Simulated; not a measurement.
C2H6BO: several calculations on one system

### Relaxation

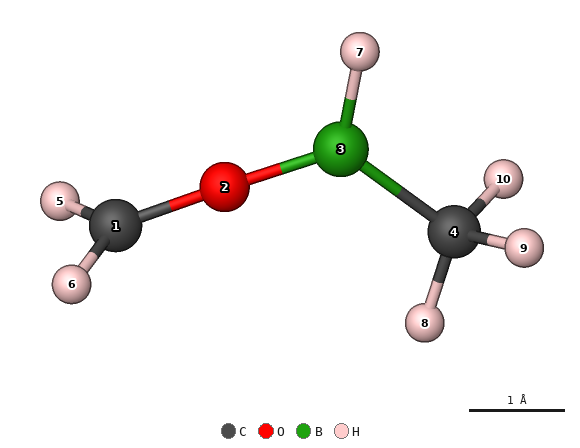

C2H6BO (charge +1), before the relaxation. Style: ball-and-stick. Shown at a tilt.

The run was meant to prepare an end point of a later path (torsion) calculation, from a guessed geometry; whether the relaxed structure still is that end point isn't judged here.

Theory: RKS PBE-D4/def2-SVP.

The input:
```yaml
crystal:
  periodic: [false, false, false]
  atoms:
    - { symbol: C, position_ang: [-1.12039, 1.65853, 0.36068] }
    - { symbol: O, position_ang: [-0.18758, 0.88169, 0.19965] }
    - { symbol: B, position_ang: [0.77294, 0.03546, 0.02581] }
    - { symbol: C, position_ang: [0.46986, -1.473, -0.32489] }
    - { symbol: H, position_ang: [-1.52989, 2.22122, -0.48104] }
    - { symbol: H, position_ang: [-1.55548, 1.81005, 1.3509] }
    - { symbol: H, position_ang: [1.87629, 0.41833, 0.12675] }
    - { symbol: H, position_ang: [-0.58803, -1.71671, -0.32268] }
    - { symbol: H, position_ang: [0.98476, -2.13051, 0.37293] }
    - { symbol: H, position_ang: [0.87751, -1.70506, -1.30811] }
total_charge: 1
basis:
  gaussian: { orbitals: def2-SVP }
hamiltonian:
  xc: pbe
  dispersion: d4
relax:
  f_tol: 0.015
  max_steps: 40
```

Launched with:
```bash
dft run input.yaml --threads 1 --pin off --max-ram 2048MiB --backend cpu --events-out ev --progress --plain --runs-dir out
```

Question: What does the optimiser find from here?

Answer: The largest move after the best rigid fit is that of H10, 0.089 Å. By element the largest moves are H 0.089 Å, B 0.085 Å, C 0.060 Å, O 0.052 Å. Some distances before and after: O2–B3 1.292 → 1.404 Å, B3–H7 1.172 → 1.212 Å, B3–C4 1.578 → 1.541 Å, C1–H5 1.092 → 1.112 Å. Bond angles that change, for instance: C4–B3–H7 120.8° → 129.0°, O2–B3–H7 118.3° → 111.1°, H5–C1–H6 118.5° → 122.0°. After 6 accepted moves (8 points after the start) the energy has fallen by 29.4 kJ/mol. Largest force component: 3.6 eV/Å at the start, 0.0084 eV/Å at the end. The line search rejected the trial steps at points 2, 3 of the run, counted from 0. Cost: 19 s on 1 thread of Arm Neoverse V2, on a shared host, peak memory 0.12 GiB.

History of the run:

| step | E − E(0), kJ/mol | largest force component, eV/Å | note |
| --- | --- | --- | --- |
| 0 | 0.00 | 3.6291 |  |
| 1 | -21.19 | 1.8609 |  |
| 2 | 22.92 | 3.3344 | rejected |
| 3 | -19.01 | 2.5310 | rejected |
| 4 | -28.14 | 0.4004 |  |
| 5 | -29.04 | 0.1323 |  |
| 6 | -29.33 | 0.0445 |  |
| 7 | -29.37 | 0.0216 |  |
| 8 | -29.38 | 0.0084 |  |

The structure at the end:

```xyz
10

C    -1.1483    1.7079    0.3814
O    -0.2395    0.8848    0.1990
B     0.7966   -0.0394   -0.0060
C     0.4633   -1.5072   -0.3353
H    -1.5420    2.2775   -0.4881
H    -1.5428    1.8561    1.4099
H     1.8816    0.4882    0.1115
H    -0.6088   -1.7710   -0.3790
H     0.9852   -2.1472    0.4121
H     0.9548   -1.7499   -1.3055
```

The end point in the same view:

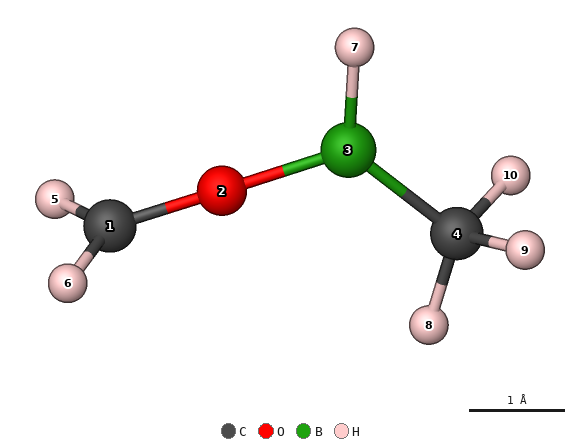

### Relaxation

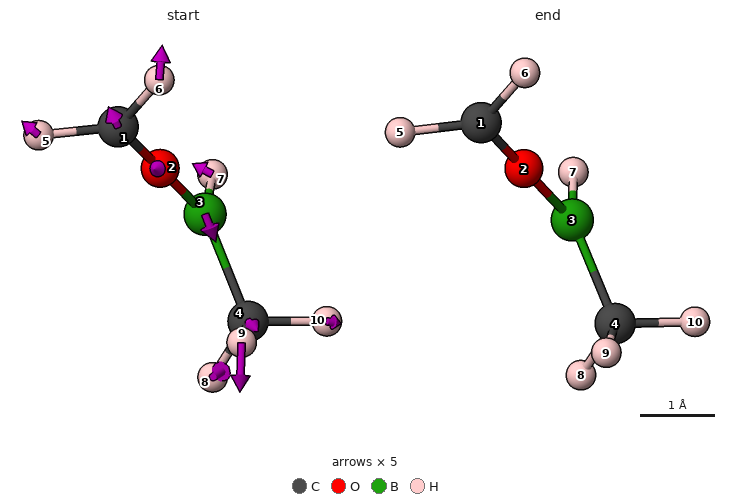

The structure of C$_{2}$H$_{6}$BO (charge +1) before (left) and after (right) a relaxation, at one scale. The purple arrows give the displacements, 5 times their true length.

A ball-and-stick model, seen from a free direction.

The run was meant to prepare an end point of a later path (torsion) calculation, from a guessed geometry; whether the relaxed structure still is that end point isn't judged here.

These are results of RKS PBE-D4/def2-SVP, not measurements. Set-up: no spin polarisation; force threshold 0.015 eV/Å; at most 40 steps.

Question: What changed between the two?

Answer: The energy falls by 7.85 kcal/mol in 8 accepted moves (11 points after the start). Largest force component: 3.6 eV/Å at the start, 0.0075 eV/Å at the end. The line search rejected the trial steps at points 2, 4, 10 of the run, counted from 0. H9 moves most after the best rigid fit: 0.14 Å. Largest moves by element: H 0.14 Å, B 0.09 Å, C 0.07 Å, O 0.06 Å. Some distances before and after: O2–B3 1.292 → 1.404 Å, B3–H7 1.172 → 1.212 Å, B3–C4 1.578 → 1.541 Å, C1–H5 1.092 → 1.112 Å. Bond angles that change, for instance: C4–B3–H7 120.8° → 129.0°, O2–B3–H7 118.3° → 111.1°, B3–C4–H9 110.1° → 116.5°. Cost: 25 s on 1 thread of Arm Neoverse V2 (shared host), peak memory 0.12 GiB.

### Path

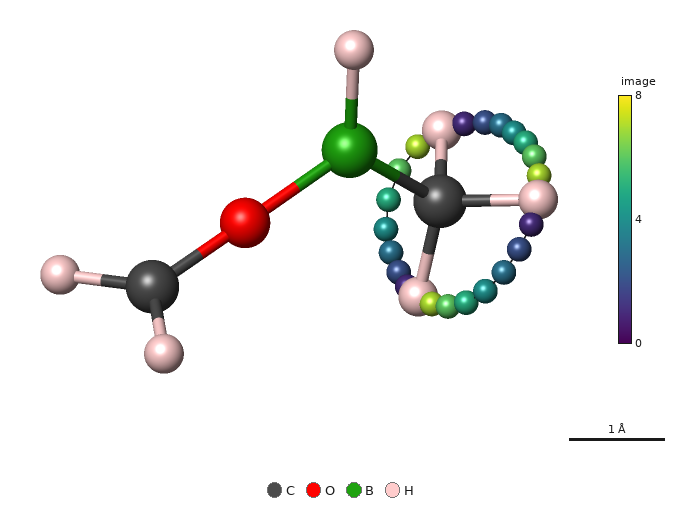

NEB run on C2H6BO (charge +1). Images are numbered from 0 (start) to 8 (end). The start is drawn whole; smaller spheres mark the moving atoms (H) in the later images, joined by lines and coloured by the number of the image. Style: ball-and-stick. Shown at a tilt.

Method: RKS PBE-D4/def2-SVP.

Input file:
```yaml
crystal:
  periodic: [false, false, false]
  atoms:
    - { symbol: C, position_ang: [-1.147906, 1.708193, 0.381441] }
    - { symbol: O, position_ang: [-0.239351, 0.884888, 0.198886] }
    - { symbol: B, position_ang: [0.796618, -0.039524, -0.006261] }
    - { symbol: C, position_ang: [0.462927, -1.507301, -0.335196] }
    - { symbol: H, position_ang: [-1.541812, 2.277701, -0.488036] }
    - { symbol: H, position_ang: [-1.542111, 1.856576, 1.410061] }
    - { symbol: H, position_ang: [1.881662, 0.487967, 0.110912] }
    - { symbol: H, position_ang: [-0.609227, -1.770919, -0.378507] }
    - { symbol: H, position_ang: [0.98502, -2.147262, 0.412188] }
    - { symbol: H, position_ang: [0.954169, -1.750316, -1.305485] }
total_charge: 1
basis:
  gaussian: { orbitals: def2-SVP }
hamiltonian:
  xc: pbe
  dispersion: d4
neb:
  order_check: false
  images: 7
  f_tol: 0.05
  max_iterations: 60
  initial_path: idpp
  final_atoms:
    - { symbol: C, position_ang: [-1.11594632, 1.68005445, 0.56069738] }
    - { symbol: O, position_ang: [-0.24507297, 0.89034371, 0.16742372] }
    - { symbol: B, position_ang: [0.74778026, 0.00325218, -0.27813917] }
    - { symbol: C, position_ang: [0.47011623, -1.51217093, -0.30313622] }
    - { symbol: H, position_ang: [-1.83448332, 2.10040693, -0.17585721] }
    - { symbol: H, position_ang: [-1.15298908, 1.94844225, 1.63869683] }
    - { symbol: H, position_ang: [1.75092985, 0.60017339, -0.60399633] }
    - { symbol: H, position_ang: [0.63154083, -1.8628793, -1.34837177] }
    - { symbol: H, position_ang: [-0.52352174, -1.83654692, 0.05480046] }
    - { symbol: H, position_ang: [1.27163527, -2.01107276, 0.2878853] }
```

Launched with:
```bash
dft run input.yaml --threads 1 --pin off --max-ram 2048MiB --backend cpu --events-out ev --progress --plain --runs-dir out
```

### What moves, how far, and at what cost in energy?

The motion is a rotation about the B–C bond by about 120°. No bond forms or breaks between the ends. Bond angles that change up to the highest image, for instance: B–C–H 116.5° → 111.2°, H–C–H 104.6° → 108.8°. The barrier is about 0.037 eV in both directions, with image 4 at the top; the ends have the same energy. The band converged in 10 iterations. The largest component of the band force went from 0.93 to 0.033 eV/Å. The climbing image converged on the top of the path. Its vibrational analysis gives 2 imaginary modes over 30i cm⁻¹, so it isn't confirmed as a transition state.

The run took 2.1 min on 1 thread of Arm Neoverse V2, on a shared host, peak memory 0.25 GiB.
